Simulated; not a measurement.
## Molecular dynamics, with input and output: Ge₂H₅OF (part 1 of 2)

- system: Ge₂H₅OF
- method: RKS PBE0-D4/def2-SVP

It belongs to a series of runs on one base structure; here: dynamics from the last frame of an earlier run. Figures and captions count atoms from 1; the log counts them from 0 in places.

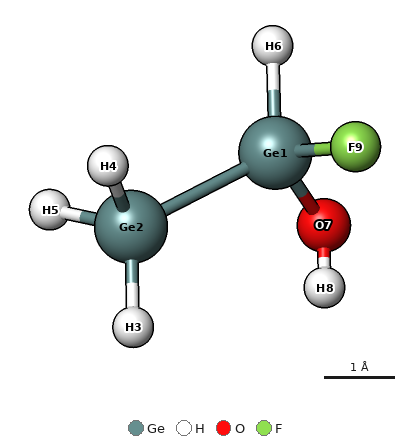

The structure as given in the input (ball-and-stick view, seen at a tilt; atoms are numbered from 1 in the order of the input). Sticks mark near contacts. Bond lengths as drawn: F–Ge 1.74 Å, Ge–Ge 2.52 Å, Ge–H 1.50 to 1.59 Å, Ge–O 1.75 Å and H–O 0.95 Å.

Input file
```yaml
crystal:
  periodic: [false, false, false]
  atoms:
    - { symbol: Ge, position_ang: [0.2136, 0.153143, -0.047678] }
    - { symbol: Ge, position_ang: [0.034058, -0.195485, 2.443112] }
    - { symbol: H, position_ang: [-1.318614, -0.27917, 3.096543] }
    - { symbol: H, position_ang: [0.761988, -1.576267, 2.711786] }
    - { symbol: H, position_ang: [0.908969, 0.878606, 3.125806] }
    - { symbol: H, position_ang: [1.651947, 0.219175, -0.72867] }
    - { symbol: O, position_ang: [-0.829856, 1.458209, -0.556812] }
    - { symbol: H, position_ang: [-1.672543, 1.344589, -0.125894] }
    - { symbol: F, position_ang: [-0.408662, -1.303129, -0.767738] }
basis:
  gaussian: { orbitals: def2-SVP }
hamiltonian:
  xc: pbe0
  dispersion: d4
md:
  timestep: 0.5
  n_steps: 100
  ensemble: nve
  temperature: 300.0
  initial_velocities: maxwell_boltzmann
  seed: 268334
```

Run as:
```bash
dft run input.yaml --threads 2 --pin off --max-ram 3072MiB --backend cpu --events-out ev --progress --plain --runs-dir out
```

The program's output
```
Engine: dft, aarch64-unknown-linux-gnu
Functional definition: PBE0
  parameter a = 0.25
  parameter kappa = 0.804
  parameter beta = 0.06672455060314922
  exchange = (1 - a)*pbe_x(kappa = kappa, mu = beta*pi^2/3) + a*exact_x
  correlation = pbe_c(beta = beta)
1232 factors; integrals over basis functions are off by at most 3.2e-4 eV
mean field evaluation 1: about -117840.8667 eV, gradient 5.7e1 eV
mean field evaluation 2: about -117828.9608 eV, gradient 9.9e1 eV
mean field evaluation 4: about -117846.1143 eV, gradient 5.3e0 eV
mean field evaluation 8: about -117846.1699 eV, gradient 6.3e-2 eV
mean field -117846.16988475 eV, -4330.7668642617 hartree, gradient 5.3e-5 eV, S^2 0.000000; 0 other end points of the search recorded, 0 dependent functions left out
the calculation of the forces begins
reference -117846.16991260 eV, -4330.7668652852 hartree; 43, 43 occupied and 74, 74 virtual orbitals, 1232 factors
md step     0: t =     0.00 fs  T =   300.0 K  F+E_penalty+E_count = -117846.31544666 eV  E_kin = 0.271446 eV  conserved = -117846.04400066 eV  (25 SCF iters)
these checks for a lower state are left out or cut short: starts, cluster_reference, orbital_swaps, neighbouring_geometries, increment
1232 factors; integrals over basis functions are off by at most 3.2e-4 eV
mean field evaluation 16: about -117846.1567 eV, gradient 9.6e-1 eV
mean field -117846.16978598 eV, -4330.7668606320 hartree, gradient 1.0e-5 eV, S^2 0.000000; 0 other end points of the search recorded, 0 dependent functions left out
the calculation of the forces begins
reference -117846.16981381 eV, -4330.7668616548 hartree; 43, 43 occupied and 74, 74 virtual orbitals, 1232 factors
md step     1: t =     0.50 fs  T =   299.8 K  F+E_penalty+E_count = -117846.31525220 eV  E_kin = 0.271283 eV  conserved = -117846.04396875 eV  (30 SCF iters)
[... from here on the SCF iterations and repeated set-up lines of each step are left out, up to the last step ...]
md step     2: t =     1.00 fs  T =   299.3 K  F+E_penalty+E_count = -117846.31480549 eV  E_kin = 0.270841 eV  conserved = -117846.04396465 eV  (31 SCF iters)
md step     3: t =     1.50 fs  T =   298.5 K  F+E_penalty+E_count = -117846.31408147 eV  E_kin = 0.270078 eV  conserved = -117846.04400354 eV  (30 SCF iters)
md step     4: t =     2.00 fs  T =   296.6 K  F+E_penalty+E_count = -117846.31242486 eV  E_kin = 0.268363 eV  conserved = -117846.04406201 eV  (29 SCF iters)
md step     5: t =     2.50 fs  T =   292.7 K  F+E_penalty+E_count = -117846.30890388 eV  E_kin = 0.264806 eV  conserved = -117846.04409814 eV  (30 SCF iters)
md step     6: t =     3.00 fs  T =   286.1 K  F+E_penalty+E_count = -117846.30293904 eV  E_kin = 0.258856 eV  conserved = -117846.04408309 eV  (30 SCF iters)
md step     7: t =     3.50 fs  T =   277.1 K  F+E_penalty+E_count = -117846.29474750 eV  E_kin = 0.250729 eV  conserved = -117846.04401888 eV  (30 SCF iters)
md step     8: t =     4.00 fs  T =   266.8 K  F+E_penalty+E_count = -117846.28534700 eV  E_kin = 0.241421 eV  conserved = -117846.04392575 eV  (30 SCF iters)
md step     9: t =     4.50 fs  T =   256.8 K  F+E_penalty+E_count = -117846.27621107 eV  E_kin = 0.232375 eV  conserved = -117846.04383604 eV  (31 SCF iters)
md step    10: t =     5.00 fs  T =   248.7 K  F+E_penalty+E_count = -117846.26877596 eV  E_kin = 0.225001 eV  conserved = -117846.04377455 eV  (30 SCF iters)
md step    11: t =     5.50 fs  T =   243.5 K  F+E_penalty+E_count = -117846.26403965 eV  E_kin = 0.220287 eV  conserved = -117846.04375251 eV  (31 SCF iters)
md step    12: t =     6.00 fs  T =   241.6 K  F+E_penalty+E_count = -117846.26236662 eV  E_kin = 0.218599 eV  conserved = -117846.04376768 eV  (31 SCF iters)
md step    13: t =     6.50 fs  T =   242.8 K  F+E_penalty+E_count = -117846.26352482 eV  E_kin = 0.219720 eV  conserved = -117846.04380508 eV  (30 SCF iters)
md step    14: t =     7.00 fs  T =   246.5 K  F+E_penalty+E_count = -117846.26692542 eV  E_kin = 0.223082 eV  conserved = -117846.04384358 eV  (30 SCF iters)
md step    15: t =     7.50 fs  T =   252.1 K  F+E_penalty+E_count = -117846.27196585 eV  E_kin = 0.228102 eV  conserved = -117846.04386351 eV  (30 SCF iters)
md step    16: t =     8.00 fs  T =   259.1 K  F+E_penalty+E_count = -117846.27832647 eV  E_kin = 0.234463 eV  conserved = -117846.04386328 eV  (27 SCF iters)
md step    17: t =     8.50 fs  T =   267.6 K  F+E_penalty+E_count = -117846.28601113 eV  E_kin = 0.242148 eV  conserved = -117846.04386341 eV  (30 SCF iters)
md step    18: t =     9.00 fs  T =   277.6 K  F+E_penalty+E_count = -117846.29503219 eV  E_kin = 0.251133 eV  conserved = -117846.04389875 eV  (31 SCF iters)
md step    19: t =     9.50 fs  T =   288.3 K  F+E_penalty+E_count = -117846.30487507 eV  E_kin = 0.260881 eV  conserved = -117846.04399387 eV  (31 SCF iters)
md step    20: t =    10.00 fs  T =   298.4 K  F+E_penalty+E_count = -117846.31414337 eV  E_kin = 0.270011 eV  conserved = -117846.04413253 eV  (30 SCF iters)
md step    21: t =    10.50 fs  T =   305.6 K  F+E_penalty+E_count = -117846.32080838 eV  E_kin = 0.276552 eV  conserved = -117846.04425611 eV  (31 SCF iters)
md step    22: t =    11.00 fs  T =   308.1 K  F+E_penalty+E_count = -117846.32308745 eV  E_kin = 0.278792 eV  conserved = -117846.04429556 eV  (30 SCF iters)
md step    23: t =    11.50 fs  T =   305.3 K  F+E_penalty+E_count = -117846.32047670 eV  E_kin = 0.276262 eV  conserved = -117846.04421488 eV  (31 SCF iters)
md step    24: t =    12.00 fs  T =   298.7 K  F+E_penalty+E_count = -117846.31429236 eV  E_kin = 0.270259 eV  conserved = -117846.04403355 eV  (31 SCF iters)
md step    25: t =    12.50 fs  T =   291.3 K  F+E_penalty+E_count = -117846.30737616 eV  E_kin = 0.263558 eV  conserved = -117846.04381849 eV  (30 SCF iters)
md step    26: t =    13.00 fs  T =   286.7 K  F+E_penalty+E_count = -117846.30309873 eV  E_kin = 0.259452 eV  conserved = -117846.04364661 eV  (30 SCF iters)
md step    27: t =    13.50 fs  T =   288.0 K  F+E_penalty+E_count = -117846.30415598 eV  E_kin = 0.260578 eV  conserved = -117846.04357770 eV  (30 SCF iters)
md step    28: t =    14.00 fs  T =   296.2 K  F+E_penalty+E_count = -117846.31164399 eV  E_kin = 0.268014 eV  conserved = -117846.04363024 eV  (30 SCF iters)
md step    29: t =    14.50 fs  T =   310.5 K  F+E_penalty+E_count = -117846.32474503 eV  E_kin = 0.280963 eV  conserved = -117846.04378239 eV  (30 SCF iters)
md step    30: t =    15.00 fs  T =   328.3 K  F+E_penalty+E_count = -117846.34106090 eV  E_kin = 0.297080 eV  conserved = -117846.04398078 eV  (31 SCF iters)
md step    31: t =    15.50 fs  T =   346.2 K  F+E_penalty+E_count = -117846.35743809 eV  E_kin = 0.313279 eV  conserved = -117846.04415945 eV  (31 SCF iters)
md step    32: t =    16.00 fs  T =   361.1 K  F+E_penalty+E_count = -117846.37099430 eV  E_kin = 0.326732 eV  conserved = -117846.04426199 eV  (31 SCF iters, 3 dispersion substeps)
md step    33: t =    16.50 fs  T =   371.1 K  F+E_penalty+E_count = -117846.38000717 eV  E_kin = 0.335745 eV  conserved = -117846.04426170 eV  (30 SCF iters, 3 dispersion substeps)
md step    34: t =    17.00 fs  T =   375.9 K  F+E_penalty+E_count = -117846.38433739 eV  E_kin = 0.340162 eV  conserved = -117846.04417556 eV  (26 SCF iters, 3 dispersion substeps)
md step    35: t =    17.50 fs  T =   377.0 K  F+E_penalty+E_count = -117846.38517592 eV  E_kin = 0.341115 eV  conserved = -117846.04406084 eV  (30 SCF iters, 3 dispersion substeps)
md step    36: t =    18.00 fs  T =   376.0 K  F+E_penalty+E_count = -117846.38419156 eV  E_kin = 0.340208 eV  conserved = -117846.04398323 eV  (29 SCF iters, 3 dispersion substeps)
md step    37: t =    18.50 fs  T =   374.2 K  F+E_penalty+E_count = -117846.38253951 eV  E_kin = 0.338562 eV  conserved = -117846.04397737 eV  (30 SCF iters, 3 dispersion substeps)
md step    38: t =    19.00 fs  T =   371.7 K  F+E_penalty+E_count = -117846.38033721 eV  E_kin = 0.336310 eV  conserved = -117846.04402695 eV  (30 SCF iters, 3 dispersion substeps)
md step    39: t =    19.50 fs  T =   367.9 K  F+E_penalty+E_count = -117846.37691882 eV  E_kin = 0.332844 eV  conserved = -117846.04407460 eV  (31 SCF iters, 3 dispersion substeps)
md step    40: t =    20.00 fs  T =   362.0 K  F+E_penalty+E_count = -117846.37165455 eV  E_kin = 0.327585 eV  conserved = -117846.04406931 eV  (30 SCF iters, 3 dispersion substeps)
md step    41: t =    20.50 fs  T =   354.5 K  F+E_penalty+E_count = -117846.36472780 eV  E_kin = 0.320736 eV  conserved = -117846.04399228 eV  (31 SCF iters, 3 dispersion substeps)
md step    42: t =    21.00 fs  T =   346.5 K  F+E_penalty+E_count = -117846.35742034 eV  E_kin = 0.313557 eV  conserved = -117846.04386303 eV  (30 SCF iters, 3 dispersion substeps)
md step    43: t =    21.50 fs  T =   340.5 K  F+E_penalty+E_count = -117846.35180331 eV  E_kin = 0.308078 eV  conserved = -117846.04372580 eV  (30 SCF iters, 3 dispersion substeps)
md step    44: t =    22.00 fs  T =   338.6 K  F+E_penalty+E_count = -117846.35004112 eV  E_kin = 0.306410 eV  conserved = -117846.04363099 eV  (30 SCF iters, 3 dispersion substeps)
md step    45: t =    22.50 fs  T =   342.6 K  F+E_penalty+E_count = -117846.35360932 eV  E_kin = 0.309992 eV  conserved = -117846.04361709 eV  (30 SCF iters, 3 dispersion substeps)
md step    46: t =    23.00 fs  T =   352.6 K  F+E_penalty+E_count = -117846.36269450 eV  E_kin = 0.318996 eV  conserved = -117846.04369890 eV  (29 SCF iters, 3 dispersion substeps)
md step    47: t =    23.50 fs  T =   367.0 K  F+E_penalty+E_count = -117846.37596626 eV  E_kin = 0.332102 eV  conserved = -117846.04386453 eV  (31 SCF iters, 3 dispersion substeps)
md step    48: t =    24.00 fs  T =   383.2 K  F+E_penalty+E_count = -117846.39080997 eV  E_kin = 0.346739 eV  conserved = -117846.04407098 eV  (30 SCF iters, 3 dispersion substeps)
md step    49: t =    24.50 fs  T =   397.6 K  F+E_penalty+E_count = -117846.40401625 eV  E_kin = 0.359758 eV  conserved = -117846.04425819 eV  (30 SCF iters, 3 dispersion substeps)
md step    50: t =    25.00 fs  T =   407.1 K  F+E_penalty+E_count = -117846.41271974 eV  E_kin = 0.368349 eV  conserved = -117846.04437117 eV  (30 SCF iters, 3 dispersion substeps)
md step    51: t =    25.50 fs  T =   409.8 K  F+E_penalty+E_count = -117846.41522583 eV  E_kin = 0.370838 eV  conserved = -117846.04438794 eV  (30 SCF iters, 3 dispersion substeps)
md step    52: t =    26.00 fs  T =   405.6 K  F+E_penalty+E_count = -117846.41133386 eV  E_kin = 0.367006 eV  conserved = -117846.04432772 eV  (26 SCF iters, 3 dispersion substeps)
md step    53: t =    26.50 fs  T =   395.4 K  F+E_penalty+E_count = -117846.40203311 eV  E_kin = 0.357801 eV  conserved = -117846.04423219 eV  (30 SCF iters, 3 dispersion substeps)
md step    54: t =    27.00 fs  T =   381.0 K  F+E_penalty+E_count = -117846.38885859 eV  E_kin = 0.344725 eV  conserved = -117846.04413406 eV  (30 SCF iters, 3 dispersion substeps)
md step    55: t =    27.50 fs  T =   364.0 K  F+E_penalty+E_count = -117846.37339488 eV  E_kin = 0.329357 eV  conserved = -117846.04403784 eV  (30 SCF iters, 3 dispersion substeps)
md step    56: t =    28.00 fs  T =   346.2 K  F+E_penalty+E_count = -117846.35719009 eV  E_kin = 0.313257 eV  conserved = -117846.04393339 eV  (30 SCF iters, 3 dispersion substeps)
md step    57: t =    28.50 fs  T =   329.4 K  F+E_penalty+E_count = -117846.34188978 eV  E_kin = 0.298067 eV  conserved = -117846.04382317 eV  (31 SCF iters, 3 dispersion substeps)
md step    58: t =    29.00 fs  T =   315.5 K  F+E_penalty+E_count = -117846.32921398 eV  E_kin = 0.285485 eV  conserved = -117846.04372856 eV  (31 SCF iters, 3 dispersion substeps)
md step    59: t =    29.50 fs  T =   306.1 K  F+E_penalty+E_count = -117846.32064120 eV  E_kin = 0.276962 eV  conserved = -117846.04367885 eV  (31 SCF iters, 3 dispersion substeps)
md step    60: t =    30.00 fs  T =   302.0 K  F+E_penalty+E_count = -117846.31696350 eV  E_kin = 0.273272 eV  conserved = -117846.04369168 eV  (30 SCF iters, 3 dispersion substeps)
md step    61: t =    30.50 fs  T =   303.1 K  F+E_penalty+E_count = -117846.31798740 eV  E_kin = 0.274220 eV  conserved = -117846.04376721 eV  (30 SCF iters, 3 dispersion substeps)
md step    62: t =    31.00 fs  T =   307.9 K  F+E_penalty+E_count = -117846.32251231 eV  E_kin = 0.278624 eV  conserved = -117846.04388797 eV  (31 SCF iters, 3 dispersion substeps)
md step    63: t =    31.50 fs  T =   314.5 K  F+E_penalty+E_count = -117846.32857811 eV  E_kin = 0.284551 eV  conserved = -117846.04402723 eV  (30 SCF iters, 3 dispersion substeps)
md step    64: t =    32.00 fs  T =   320.2 K  F+E_penalty+E_count = -117846.33388934 eV  E_kin = 0.289736 eV  conserved = -117846.04415296 eV  (30 SCF iters, 3 dispersion substeps)
md step    65: t =    32.50 fs  T =   322.8 K  F+E_penalty+E_count = -117846.33634291 eV  E_kin = 0.292111 eV  conserved = -117846.04423190 eV  (31 SCF iters, 3 dispersion substeps)
md step    66: t =    33.00 fs  T =   320.9 K  F+E_penalty+E_count = -117846.33457795 eV  E_kin = 0.290340 eV  conserved = -117846.04423801 eV  (31 SCF iters, 3 dispersion substeps)
md step    67: t =    33.50 fs  T =   314.1 K  F+E_penalty+E_count = -117846.32839805 eV  E_kin = 0.284232 eV  conserved = -117846.04416559 eV  (30 SCF iters, 3 dispersion substeps)
md step    68: t =    34.00 fs  T =   303.7 K  F+E_penalty+E_count = -117846.31884680 eV  E_kin = 0.274804 eV  conserved = -117846.04404295 eV  (30 SCF iters, 3 dispersion substeps)
md step    69: t =    34.50 fs  T =   291.6 K  F+E_penalty+E_count = -117846.30776642 eV  E_kin = 0.263840 eV  conserved = -117846.04392647 eV  (30 SCF iters, 3 dispersion substeps)
md step    70: t =    35.00 fs  T =   279.7 K  F+E_penalty+E_count = -117846.29694693 eV  E_kin = 0.253081 eV  conserved = -117846.04386633 eV  (26 SCF iters, 3 dispersion substeps)
md step    71: t =    35.50 fs  T =   269.1 K  F+E_penalty+E_count = -117846.28733657 eV  E_kin = 0.243458 eV  conserved = -117846.04387822 eV  (30 SCF iters, 3 dispersion substeps)
md step    72: t =    36.00 fs  T =   259.6 K  F+E_penalty+E_count = -117846.27881534 eV  E_kin = 0.234888 eV  conserved = -117846.04392738 eV  (30 SCF iters, 3 dispersion substeps)
md step    73: t =    36.50 fs  T =   250.6 K  F+E_penalty+E_count = -117846.27070267 eV  E_kin = 0.226745 eV  conserved = -117846.04395724 eV  (30 SCF iters, 3 dispersion substeps)
md step    74: t =    37.00 fs  T =   241.7 K  F+E_penalty+E_count = -117846.26260150 eV  E_kin = 0.218672 eV  conserved = -117846.04392939 eV  (30 SCF iters, 3 dispersion substeps)
md step    75: t =    37.50 fs  T =   233.3 K  F+E_penalty+E_count = -117846.25498070 eV  E_kin = 0.211134 eV  conserved = -117846.04384686 eV  (30 SCF iters, 3 dispersion substeps)
md step    76: t =    38.00 fs  T =   227.0 K  F+E_penalty+E_count = -117846.24913718 eV  E_kin = 0.205388 eV  conserved = -117846.04374911 eV  (30 SCF iters, 3 dispersion substeps)
md step    77: t =    38.50 fs  T =   224.3 K  F+E_penalty+E_count = -117846.24659927 eV  E_kin = 0.202911 eV  conserved = -117846.04368831 eV  (30 SCF iters, 3 dispersion substeps)
md step    78: t =    39.00 fs  T =   226.1 K  F+E_penalty+E_count = -117846.24831583 eV  E_kin = 0.204607 eV  conserved = -117846.04370834 eV  (30 SCF iters, 3 dispersion substeps)
md step    79: t =    39.50 fs  T =   232.3 K  F+E_penalty+E_count = -117846.25399794 eV  E_kin = 0.210175 eV  conserved = -117846.04382264 eV  (30 SCF iters, 3 dispersion substeps)
md step    80: t =    40.00 fs  T =   240.8 K  F+E_penalty+E_count = -117846.26190129 eV  E_kin = 0.217890 eV  conserved = -117846.04401081 eV  (31 SCF iters, 3 dispersion substeps)
md step    81: t =    40.50 fs  T =   248.6 K  F+E_penalty+E_count = -117846.26915066 eV  E_kin = 0.224930 eV  conserved = -117846.04422018 eV  (31 SCF iters, 3 dispersion substeps)
md step    82: t =    41.00 fs  T =   252.2 K  F+E_penalty+E_count = -117846.27256210 eV  E_kin = 0.228182 eV  conserved = -117846.04438038 eV  (31 SCF iters, 3 dispersion substeps)
md step    83: t =    41.50 fs  T =   249.0 K  F+E_penalty+E_count = -117846.26973871 eV  E_kin = 0.225312 eV  conserved = -117846.04442630 eV  (30 SCF iters, 3 dispersion substeps)
md step    84: t =    42.00 fs  T =   238.4 K  F+E_penalty+E_count = -117846.26006664 eV  E_kin = 0.215739 eV  conserved = -117846.04432750 eV  (30 SCF iters, 3 dispersion substeps)
md step    85: t =    42.50 fs  T =   222.2 K  F+E_penalty+E_count = -117846.24516039 eV  E_kin = 0.201051 eV  conserved = -117846.04410927 eV  (31 SCF iters, 3 dispersion substeps)
md step    86: t =    43.00 fs  T =   204.0 K  F+E_penalty+E_count = -117846.22843981 eV  E_kin = 0.184588 eV  conserved = -117846.04385194 eV  (30 SCF iters, 3 dispersion substeps)
```

Time and hardware: the PBE0-D4/def2-SVP dynamics run behind this (9 atoms in its input) took 5.3 min on 2 threads of Arm Neoverse V2, with a peak memory of 0.31 GiB. The host was shared, so the time is rough. The program was a development build.
